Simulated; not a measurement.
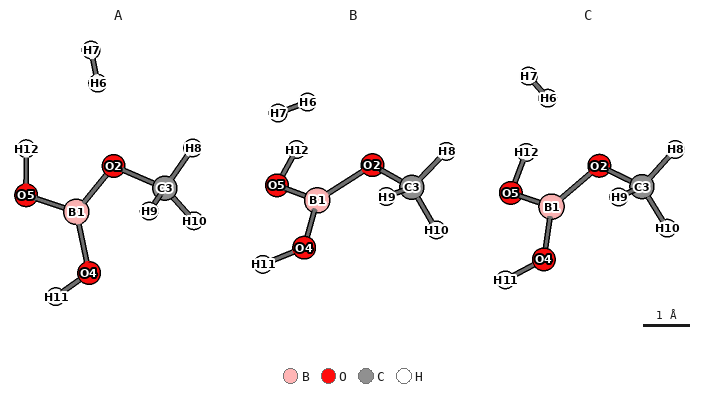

3 geometries from one relaxation of CH7BO3, in shuffled order. The picture is a ball-and-stick view, seen at a tilt.

The run prepares an end point of a later path (reaction) calculation, from a guessed geometry.

Computed with RKS PBE-D4/STO-3G. Settings: no spin polarisation; force threshold 0.03 eV/Å; at most 50 steps.

**Order the frames from highest to lowest energy.**

B, C, A. They are steps 0, 13, 27, at +33.1 kJ/mol, +6.44 kJ/mol relative to the last. H7 moves most after the best rigid fit: 1.84 Å. By element the largest moves are H 1.84 Å, O 0.90 Å, C 0.34 Å, B 0.30 Å. Some distances before and after: H6–H7 0.694 → 0.746 Å, B1–O2 1.451 → 1.408 Å. Among the angles between lasting bonds that change: B1–O2–C3 112.6° → 114.6°. The energy falls by 33.1 kJ/mol in 25 accepted moves (27 points after the start). The largest force component goes from 1.6 to 0.019 eV/Å. The line search rejected the trial steps at points 6, 9 of the run. The forces were under the threshold at step 20, but the run went on from there.

Limits of the set-up: the start holds two separate molecules, 2.3 Å apart at their closest, whose relative position is a soft coordinate; STO-3G is a minimal basis, so the numbers are rough.

Run time: the PBE-D4/STO-3G relaxation behind this (12 atoms in its input) took 99 s of wall time on one thread of Arm Neoverse N1, with a peak memory of 0.13 GiB. Launch command: `dft run input.yaml --threads 1 --pin off --max-ram 2048MiB --backend cpu --events-out ev --progress --plain --runs-dir out`. The host was shared, and the program was a development build.
